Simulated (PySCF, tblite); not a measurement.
# C₅H₁₁BO₂S: geometry, infrared bands and NMR shifts

What infrared bands and NMR shifts should C₅H₁₁BO₂S (`C=C(CCSC)B(O)O`) show?

Programs: tblite 0.8.0 and PySCF 2.14.0, with density-fitted response routines of our own. Each step states its level of theory. These are calculated values for one molecule in the gas phase, unless marked as measured. Atoms count from 0, in the outputs and in this text.

## (1) The starting structure

20 atoms, charge 0, multiplicity 1; geometry from: force field or distance geometry start.

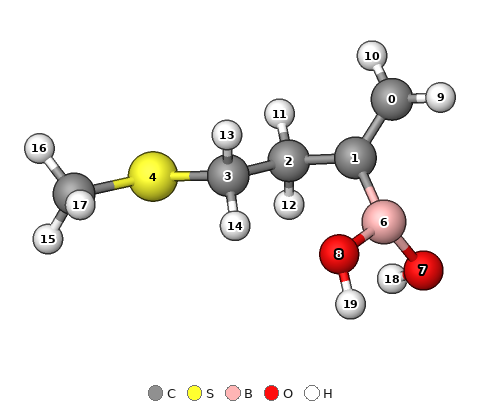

As it starts; carbon grey, sulfur yellow, boron pink, oxygen red, hydrogen white, atoms numbered.

## (2) Relaxing the molecule with GFN2-xTB

The job: settings as JSON, then the geometry in Å.

```
{"job": {"kind": "relax", "xc": "GFN2-xTB", "basis": "xTB"}, "charge": 0, "multiplicity": 1}
C      2.149700     1.962100    -0.326100
C      1.584700     0.746000    -0.257100
C      0.296300     0.512400    -0.939400
C     -0.820100     0.103900    -0.018500
S     -2.284800    -0.120800    -1.037500
C     -3.750200    -0.626600    -0.132000
B      2.301300    -0.402100     0.547600
O      3.167500    -1.261500    -0.280600
O      1.533700    -1.108600     1.578600
H      3.087200     2.126000     0.187400
H      1.650000     2.740600    -0.872000
H     -0.004100     1.380400    -1.578100
H      0.396900    -0.346500    -1.650100
H     -0.930700     0.900600     0.755200
H     -0.559200    -0.835800     0.499300
H     -4.152700    -1.568800    -0.550400
H     -4.529300     0.162900    -0.314000
H     -3.588800    -0.795500     0.950200
H      2.573100    -1.515000    -1.058600
H      1.874400    -2.043000     1.673600
```

On the command line:

```
> OMP_NUM_THREADS=1 python probes_run.py task.json out
```

One launch serves the whole session: the jobs run in the order shown.

The program printed:

```text
step      E/eV     max force
  0    -786.62212    4.100
  1    -787.17815    2.607
  2    -787.37187    1.879
  3    -787.47134    1.108
  4    -787.55099    0.763
  5    -787.60069    0.791
  6    -787.66495    1.065
  7    -787.75283    1.197
  8    -787.84714    1.238
  9    -787.94310    0.878
 10    -788.00728    1.034
 11    -788.03959    1.310
 12    -788.06834    1.031
 13    -788.09519    0.500
 14    -788.11485    0.238
 15    -788.13234    0.245
 16    -788.14258    0.264
 17    -788.15315    0.234
 18    -788.16211    0.271
 19    -788.17003    0.297
 20    -788.17711    0.267
 21    -788.18358    0.177
 22    -788.18927    0.221
 23    -788.19539    0.218
 24    -788.20233    0.248
 25    -788.20950    0.233
 26    -788.21649    0.168
 27    -788.22297    0.203
 28    -788.22860    0.205
 29    -788.23349    0.154
 30    -788.23754    0.126
 31    -788.24050    0.127
 32    -788.24273    0.125
 33    -788.24475    0.109
 34    -788.24672    0.121
 35    -788.24844    0.097
 36    -788.24970    0.069
 37    -788.25062    0.059
 38    -788.25145    0.094
 39    -788.25225    0.105
 40    -788.25295    0.072
 41    -788.25345    0.047
 42    -788.25379    0.045
 43    -788.25408    0.054
 44    -788.25437    0.048
 45    -788.25465    0.039
 46    -788.25491    0.041
 47    -788.25517    0.047
 48    -788.25543    0.055
 49    -788.25570    0.044
 50    -788.25602    0.044
 51    -788.25645    0.059
 52    -788.25701    0.065
 53    -788.25760    0.076
 54    -788.25810    0.056
 55    -788.25853    0.045
 56    -788.25902    0.054
 57    -788.25961    0.058
 58    -788.26018    0.054
 59    -788.26059    0.046
 60    -788.26090    0.051
 61    -788.26125    0.052
 62    -788.26175    0.075
 63    -788.26237    0.085
 64    -788.26297    0.064
 65    -788.26348    0.052
 66    -788.26397    0.053
 67    -788.26443    0.057
 68    -788.26483    0.063
 69    -788.26519    0.051
 70    -788.26559    0.038
 71    -788.26609    0.050
 72    -788.26673    0.063
 73    -788.26745    0.094
 74    -788.26810    0.091
 75    -788.26908    0.095
 76    -788.27022    0.077
 77    -788.27152    0.073
 78    -788.27226    0.090
 79    -788.27359    0.093
 80    -788.27507    0.125
 81    -788.27708    0.136
 82    -788.27678    0.253
 83    -788.28003    0.074
 84    -788.28108    0.066
 85    -788.28349    0.116
 86    -788.28494    0.103
 87    -788.28794    0.108
 88    -788.29024    0.107
 89    -788.29106    0.141
 90    -788.29264    0.102
 91    -788.29435    0.087
 92    -788.29716    0.114
 93    -788.29855    0.145
 94    -788.30003    0.082
 95    -788.30145    0.090
 96    -788.30315    0.096
 97    -788.30517    0.105
 98    -788.30721    0.090
 99    -788.30965    0.163
100    -788.31115    0.097
101    -788.31253    0.080
102    -788.31323    0.056
103    -788.31385    0.067
104    -788.31427    0.077
105    -788.31502    0.076
106    -788.31575    0.048
107    -788.31634    0.040
108    -788.31672    0.047
109    -788.31699    0.046
110    -788.31728    0.038
111    -788.31763    0.039
112    -788.31797    0.032
113    -788.31825    0.039
114    -788.31850    0.039
115    -788.31880    0.035
116    -788.31918    0.044
117    -788.31960    0.048
118    -788.32001    0.053
119    -788.32039    0.052
120    -788.32077    0.045
121    -788.32120    0.045
122    -788.32170    0.045
123    -788.32223    0.051
124    -788.32280    0.067
125    -788.32348    0.080
126    -788.32456    0.082
127    -788.32726    0.109
128    -788.33012    0.123
129    -788.33328    0.131
130    -788.33280    0.205
131    -788.33692    0.154
132    -788.33826    0.080
133    -788.33926    0.062
134    -788.34054    0.120
135    -788.34172    0.119
136    -788.34377    0.080
137    -788.34546    0.149
138    -788.34748    0.095
139    -788.34969    0.111
140    -788.35143    0.148
141    -788.35324    0.148
142    -788.35330    0.188
143    -788.35532    0.112
144    -788.35614    0.082
145    -788.35681    0.079
146    -788.35761    0.065
147    -788.35812    0.054
148    -788.35864    0.053
149    -788.35913    0.055
150    -788.35992    0.063
151    -788.36083    0.095
152    -788.36170    0.092
153    -788.36260    0.089
154    -788.36379    0.075
155    -788.36522    0.109
156    -788.36698    0.105
157    -788.36871    0.083
158    -788.37028    0.091
159    -788.37153    0.081
160    -788.37162    0.174
161    -788.37328    0.072
162    -788.37401    0.060
163    -788.37515    0.066
164    -788.37576    0.067
165    -788.37665    0.080
166    -788.37742    0.054
167    -788.37801    0.053
168    -788.37854    0.052
169    -788.37914    0.053
170    -788.37969    0.051
171    -788.38004    0.051
172    -788.38034    0.037
173    -788.38060    0.044
174    -788.38089    0.046
175    -788.38111    0.047
176    -788.38140    0.035
177    -788.38174    0.039
178    -788.38213    0.039
179    -788.38259    0.041
180    -788.38302    0.041
181    -788.38330    0.049
182    -788.38341    0.077
183    -788.38361    0.044
184    -788.38373    0.037
185    -788.38390    0.031
186    -788.38401    0.022
187    -788.38411    0.022
188    -788.38419    0.024
189    -788.38425    0.027
190    -788.38430    0.018
191    -788.38433    0.030
192    -788.38437    0.011
193    -788.38441    0.010
194    -788.38444    0.012
195    -788.38448    0.014
196    -788.38452    0.011
197    -788.38457    0.013
198    -788.38462    0.017
199    -788.38469    0.016
200    -788.38476    0.029
201    -788.38482    0.025
202    -788.38489    0.040
203    -788.38496    0.032
204    -788.38512    0.022
205    -788.38522    0.024
206    -788.38536    0.022
207    -788.38547    0.032
208    -788.38561    0.026
209    -788.38574    0.030
210    -788.38588    0.024
211    -788.38600    0.022
212    -788.38611    0.028
213    -788.38624    0.032
214    -788.38636    0.025
215    -788.38648    0.030
216    -788.38659    0.022
217    -788.38665    0.018
218    -788.38669    0.012
219    -788.38671    0.009
```

Along the way: (not every step is listed)

```tsv
step	energy from step 0 (eV)	largest force (eV/Å)
0	0.0000	4.1002
1	-0.5560	2.6069
2	-0.7497	1.8789
3	-0.8492	1.1082
4	-0.9289	0.7632
5	-0.9786	0.7905
6	-1.0428	1.0654
7	-1.1307	1.1967
8	-1.2250	1.2384
28	-1.6065	0.2049
48	-1.6333	0.0552
68	-1.6427	0.0635
88	-1.6681	0.1066
108	-1.6946	0.0471
128	-1.7080	0.1235
148	-1.7365	0.0530
168	-1.7564	0.0516
188	-1.7621	0.0242
208	-1.7635	0.0265
214	-1.7642	0.0249
215	-1.7644	0.0299
216	-1.7645	0.0218
217	-1.7645	0.0182
218	-1.7646	0.0122
219	-1.7646	0.0093
```

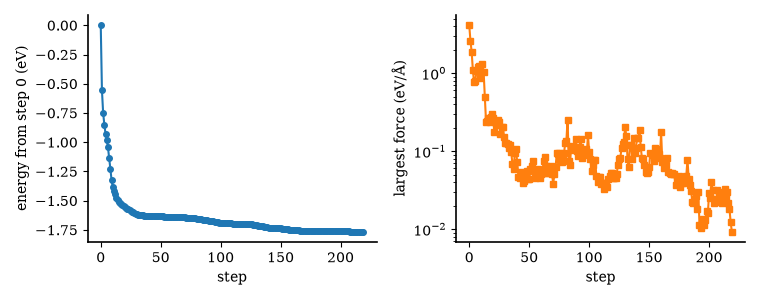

Energy and force, step by step.

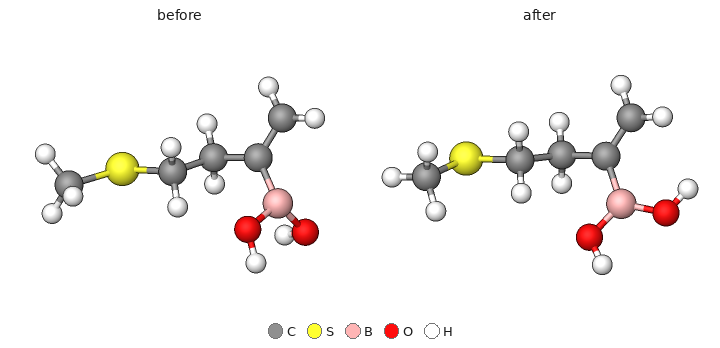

The geometry before (left) and after (right).

Close pairs (by a distance rule), those that changed most:

```tsv
bond	before (Å)	after (Å)	change (Å)
B6–O8	1.467	1.351	-0.116
B6–O7	1.475	1.361	-0.114
O7–H18	1.011	0.955	-0.056
O8–H19	0.999	0.958	-0.041
C5–H16	1.124	1.087	-0.037
C1–C2	1.477	1.508	+0.031
C3–S4	1.798	1.828	+0.030
C2–H12	1.119	1.092	-0.028
```

The final coordinates are the input of the step that follows.

## (3) Infrared spectrum with GFN2-xTB

The job: settings as JSON, then the geometry in Å.

```
{"job": {"kind": "ir", "xc": "GFN2-xTB", "basis": "xTB"}, "charge": 0, "multiplicity": 1}
C      2.042369     1.715855    -0.500408
C      1.444853     0.527550    -0.475318
C      0.163734     0.319822    -1.242518
C     -1.008363     0.167602    -0.282635
S     -2.563528    -0.087738    -1.209636
C     -3.628912    -0.548983     0.185314
B      2.042723    -0.685810     0.356717
O      3.354714    -0.757852     0.711567
O      1.238739    -1.702654     0.735952
H      2.948990     1.917511     0.049237
H      1.645882     2.547996    -1.061391
H     -0.023547     1.163536    -1.910364
H      0.240631    -0.588752    -1.842858
H     -1.124709     1.064547     0.328677
H     -0.858150    -0.699814     0.357832
H     -4.619626    -0.728300    -0.218369
H     -3.660756     0.265430     0.904217
H     -3.245135    -1.453730     0.649186
H      3.907200    -0.033467     0.424023
H      1.697743    -2.392070     1.218345
```

The program printed:

```text
mode    cm-1     km/mol
  1      23.6      2.37
  2      30.7      2.44
  3      58.0      2.67
  4      84.4      0.16
  5     107.6      2.66
  6     157.1      0.66
  7     176.9      1.93
  8     234.1      1.81
  9     249.4      1.43
 10     299.6      0.29
 11     336.1      8.23
 12     447.0     11.02
 13     487.2      2.79
 14     556.2     68.71
 15     609.5      8.40
 16     639.8    270.89
 17     681.6     15.59
 18     704.1     25.31
 19     733.8      8.76
 20     775.0      2.11
 21     794.8      2.85
 22     912.7     32.28
 23     938.8      9.47
 24     942.0      6.48
 25     951.8    152.81
 26     963.1     89.84
 27     969.1     29.03
 28     986.7      2.04
 29    1078.6      1.45
 30    1098.5     30.78
 31    1170.5    203.67
 32    1220.3      8.33
 33    1248.3     73.80
 34    1270.8    276.98
 35    1300.3    221.18
 36    1308.7     18.97
 37    1319.6      0.72
 38    1424.3      3.92
 39    1445.1      4.50
 40    1451.8      5.36
 41    1453.8      3.02
 42    1476.0      1.14
 43    1674.6     11.68
 44    2956.2     12.96
 45    2971.4     31.14
 46    2983.1     29.00
 47    3004.1      9.73
 48    3017.6      9.04
 49    3019.1     12.30
 50    3063.7      5.85
 51    3074.6     38.12
 52    3091.5     57.17
 53    3606.0     16.11
 54    3651.0     16.28
```

The strongest bands and the atoms that carry them (share of the mass-weighted mode):

```tsv
cm⁻¹	km/mol	atoms
556	68.7	H18 86 %
640	270.9	H19 50 %, B6 20 %
952	152.8	H18 46 %, H15 16 %
963	89.8	H19 61 %, O8 17 %, O7 14 %
1170	203.7	B6 24 %, C1 17 %
1248	73.8	H12 25 %, H13 22 %, H11 18 %, H14 12 %
1271	277.0	B6 53 %, C1 12 %
1300	221.2	B6 48 %, C1 20 %, O8 10 %
```

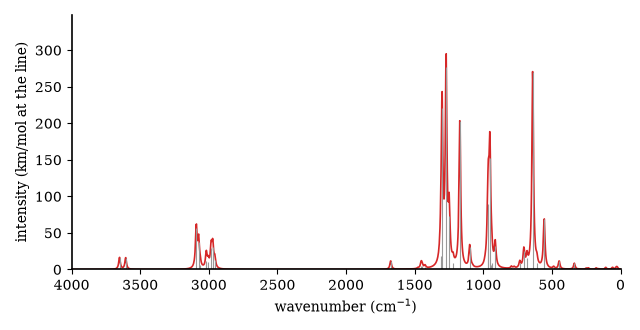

The infrared spectrum from these modes, unscaled. Lines are broadened to a width of 14 cm⁻¹ (Lorentzian).

## (4) Nuclear shieldings: PBE0/pcSseg-1

Same as in step 3 but for these lines:

```diff
@@ -1,2 +1,2 @@
-{"job": {"kind": "ir", "xc": "GFN2-xTB", "basis": "xTB"}, "charge": 0, "multiplicity": 1}
+{"job": {"kind": "nmr", "xc": "PBE0", "basis": "pcSseg-1"}, "charge": 0, "multiplicity": 1}
 C      2.042369     1.715855    -0.500408
```

With the program's defaults for keys left out, this is: GIAO PBE0/pcSseg-1 NMR shielding, non-relativistic, gas phase.

The program printed:

```text
coarse grid: 17136 points
cycle   1  E = -769.8857317122  dE =  1.066e+00  |g| = 8.746e-01  |ddm| = 3.942e+00
cycle   2  E = -769.7885987372  dE =  9.713e-02  |g| = 1.165e+00  |ddm| = 1.362e+00
cycle   3  E = -770.0295768289  dE = -2.410e-01  |g| = 9.402e-02  |ddm| = 8.062e-01
cycle   4  E = -770.0313795000  dE = -1.803e-03  |g| = 3.413e-02  |ddm| = 1.058e-01
cycle   5  E = -770.0316327559  dE = -2.533e-04  |g| = 1.237e-02  |ddm| = 3.373e-02
cycle   6  E = -770.0316667589  dE = -3.400e-05  |g| = 4.439e-03  |ddm| = 1.393e-02
cycle   7  E = -770.0316714265  dE = -4.668e-06  |g| = 9.716e-04  |ddm| = 4.333e-03
final grid: 160504 points
cycle   8  E = -770.1062355637  dE = -4.888e-05  |g| = 1.180e-02  |ddm| = 3.119e-02
cycle   9  E = -770.1062117600  dE =  2.380e-05  |g| = 1.577e-02  |ddm| = 2.198e-02
cycle  10  E = -770.1062674929  dE = -5.573e-05  |g| = 1.396e-03  |ddm| = 1.315e-02
cycle  11  E = -770.1062679016  dE = -4.087e-07  |g| = 3.649e-04  |ddm| = 1.208e-03
cycle  12  E = -770.1062679315  dE = -2.997e-08  |g| = 1.496e-04  |ddm| = 4.259e-04
cycle  13  E = -770.1062679366  dE = -5.070e-09  |g| = 3.140e-05  |ddm| = 1.403e-04
cycle  14  E = -770.1062679368  dE = -2.165e-10  |g| = 7.930e-06  |ddm| = 3.836e-05
converged SCF energy = -770.1062679368

GIAO shielding tensors (ppm)
atom      isotropic    diamagn.    paramagn.     s11        s22        s33       span
  0 C       54.195     253.321    -199.127    -63.362     75.807    150.140    213.503
  1 C       31.103     261.553    -230.450    -87.755      9.679    171.385    259.140
  2 C      145.425     247.670    -102.245    127.059    141.728    167.488     40.429
  3 C      144.218     252.531    -108.313    116.171    146.542    169.940     53.769
  4 S      555.454    1056.786    -501.332    419.748    454.725    791.890    372.142
  5 C      164.737     250.510     -85.773    147.925    160.585    185.699     37.774
  6 B       74.989     194.068    -119.078     62.462     69.272     93.234     30.771
  7 O      220.980     384.852    -163.872    109.289    265.110    288.540    179.251
  8 O      221.955     389.882    -167.926    127.725    256.790    281.352    153.627
  9 H       26.165      32.144      -5.979     23.031     25.054     30.411      7.380
 10 H       25.732      31.883      -6.151     22.274     24.704     30.219      7.945
 11 H       29.526      32.965      -3.439     24.664     29.891     34.023      9.359
 12 H       29.064      31.544      -2.481     25.913     29.197     32.081      6.168
 13 H       29.355      34.109      -4.754     24.312     30.092     33.660      9.348
 14 H       28.342      34.183      -5.841     21.557     28.099     35.371     13.814
 15 H       29.790      27.722       2.068     24.721     26.394     38.255     13.534
 16 H       29.535      30.098      -0.563     24.487     27.413     36.707     12.220
 17 H       29.505      30.480      -0.975     24.152     27.997     36.366     12.214
 18 H       27.208      31.469      -4.261     20.201     25.096     36.328     16.127
 19 H       27.530      29.831      -2.301     21.187     23.844     37.557     16.370
```

It took 58 s on 1 thread of Arm Neoverse V1, shared host; peak memory 1 GiB.

The references, computed at this level on geometries of the same kind, shield at (ppm): ¹H TMS 31.72, ¹³C TMS 186.9, ¹⁷O H2O 336.1, ¹¹B BF3·OEt2 100.1, ³³S CS2 504. Their shielding less the atom's gives the shift. The references are single molecules in the gas phase, so shifts against H2O, NH3, PH3, H3PO4 or CFCl3 are not on the usual liquid scales and can be off by tens of ppm. Atoms listed in one row are averaged.

```tsv
atoms	environment	σ (ppm)	δ (ppm)	δ scaled to CDCl3
C1	fully substituted alkene carbon	31.1	155.8	150.2
C0	terminal =CH2 carbon	54.2	132.7	127.6
C3	sp3 CH2 bonded to S	144.2	42.7	35.4
C2	allylic sp3 CH2	145.4	41.5	38.6
C5	methyl carbon bonded to S	164.7	22.2	15.3
H10	hydrogen on a terminal =CH2 carbon	25.73	5.98	5.75
H9	hydrogen on a terminal =CH2 carbon	26.16	5.55	5.34
H18, H19	hydrogen on an oxygen bonded to B	27.37	4.35	–
H13, H14	hydrogen on an sp3 CH2 bonded to S	28.85	2.87	2.81
H11, H12	hydrogen on an allylic sp3 CH2	29.29	2.42	2.39
H15, H16, H17	hydrogen on a methyl carbon bonded to S	29.61	2.11	2.09
S4	sulfide sulfur	555	-52	–
B6	boron bonded to C, 2 O	75.0	25.1	–
O7, O8	oxygen bonded to B, H	221.5	114.6	–
```

The scaled column applies a straight-line fit of computed shieldings to shifts measured in CDCl3, with any fitted terms for Cl, Br or S neighbours (root-mean-square error 0.16 ppm for H, 1.9 ppm for C).

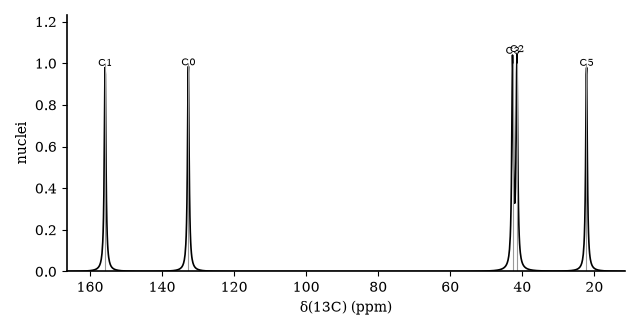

¹³C lines at the computed shifts, without couplings. Lines are broadened to a width of 0.53 ppm (Lorentzian).

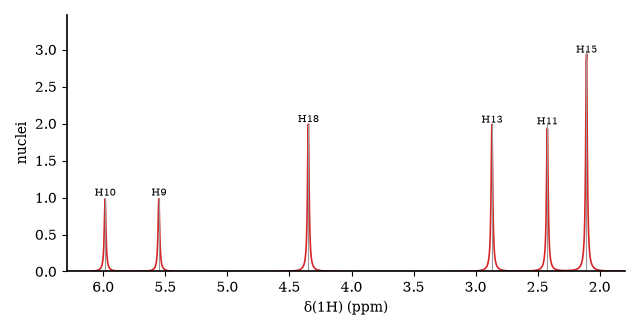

¹H lines at the computed shifts, without couplings. Lines are broadened to a width of 0.02 ppm (Lorentzian).

Charges from the same density, by scheme (e):

```tsv
atoms	Mulliken	IAO	Hirshfeld	ESP fit
C0	-0.10	-0.29	-0.10	-0.44
C1	-0.49	-0.13	-0.06	-0.22
C2	-0.12	-0.25	-0.07	-0.06
C3	-0.35	-0.33	-0.08	-0.26
S4	-0.07	0.05	-0.03	-0.22
C5	-0.38	-0.50	-0.12	-0.42
B6	0.63	0.49	0.24	0.71
O7, O8	-0.41	-0.55	-0.25	-0.70
```

IAO charges:

C0 -0.29; C1 -0.13; C2 -0.25; C3 -0.33; S4 0.05; C5 -0.50; B6 0.49; O7 -0.55; O8 -0.54; H9 0.13; H10 0.15; H11 0.14; H12 0.15; H13 0.14; H14 0.16; H15 0.17; H16 0.15; H17 0.15; H18 0.37; H19 0.37

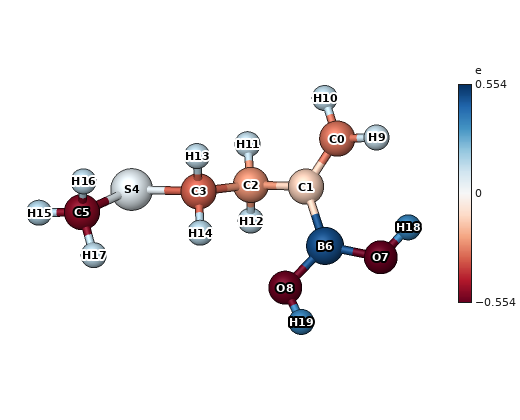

IAO charges, as colours on the atoms.

Mayer bond orders: C0–C1 1.98, C1–C2 1.04, C2–C3 1.01, C3–S4 0.99, S4–C5 1.00, C1–B6 0.86, B6–O7 1.23, B6–O8 1.23.

Orbitals, density, ELF and potential are computed afterwards from the orbital file.

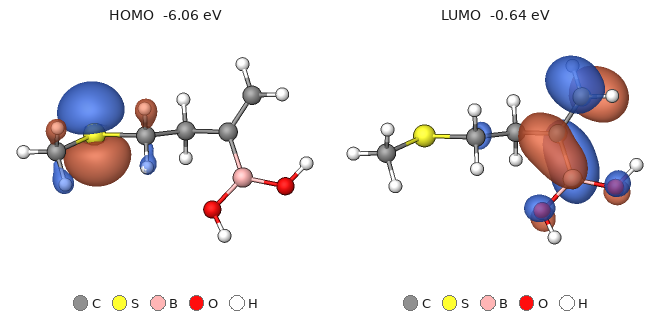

PBE0/pcSseg-1 orbitals near the gap, drawn at the value that encloses 70 % of each; the two colours are the two signs.

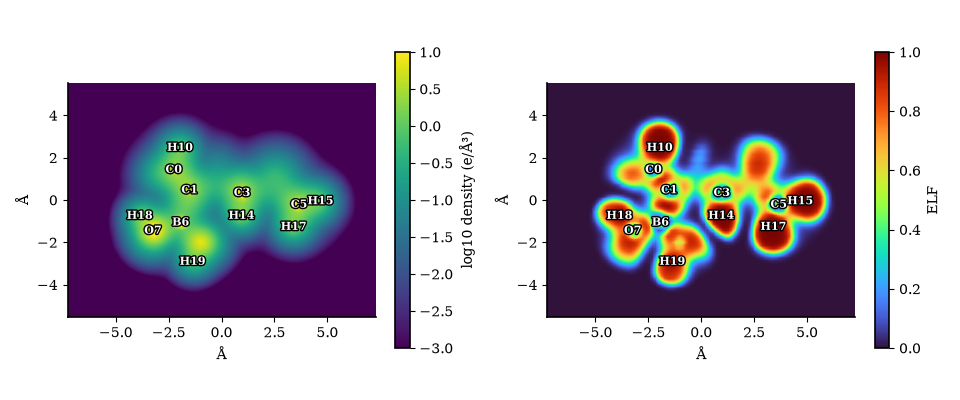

Density (left) and ELF (right) in a plane through or near 12 of the atoms.

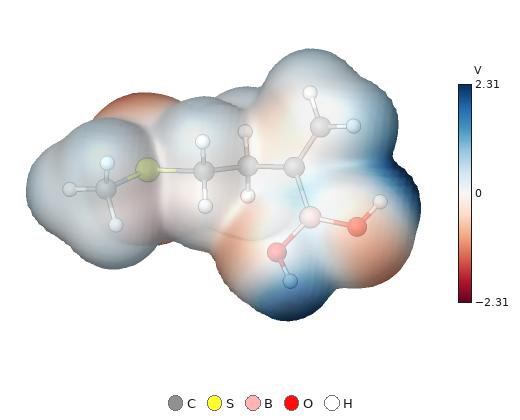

Electrostatic potential on the surface of density 0.002 e/bohr³; red is low, blue high. It runs from -1.30 V near S4 to 2.31 V near H18.

## (5) What came out

| quantity | value |
| --- | --- |
| strongest single infrared mode (GFN2-xTB) | 1271 cm⁻¹, 277 km/mol |
| zero-point energy (GFN2-xTB) | 99.0 kcal/mol |
| ¹³C shifts against TMS (PBE0/pcSseg-1) | 155.8, 132.7, 42.7, 41.5, 22.2 ppm |
| ¹H shifts against TMS (PBE0/pcSseg-1, means over atoms taken as alike) | 5.98, 5.55, 4.35, 2.87, 2.42, 2.11 ppm |
| ³³S shifts against CS2 (PBE0/pcSseg-1) | -52 ppm |
| ¹¹B shifts against BF3·OEt2 (PBE0/pcSseg-1) | 25.1 ppm |
| ¹⁷O shifts against H2O (PBE0/pcSseg-1, means over atoms taken as alike) | 114.6 ppm |
| surface potential, least and greatest | -1.30 V and 2.31 V |

**Reading.** Over 219 steps the energy fell by 1.765 eV; of the close pairs, B6–O8 changed most, 1.467 to 1.351 Å. No mode is imaginary among the 54: a minimum at this level. The strongest single mode, at 1271 cm⁻¹, moves mainly B6. Unscaled tight-binding wavenumbers are off by several per cent, some by more. Its intensities can rank the bands wrongly. C1 (fully substituted alkene carbon) lies farthest downfield among carbon, at 155.8 ppm; the olefinic region. At PBE0/pcSseg-1: The largest span, 372 ppm, is at S4, where the paramagnetic term is -501 ppm. By nearest atom (PBE0/pcSseg-1), the HOMO sits on S4 80 % and the LUMO on C0, C1 about 25 % each; B6 17 %.
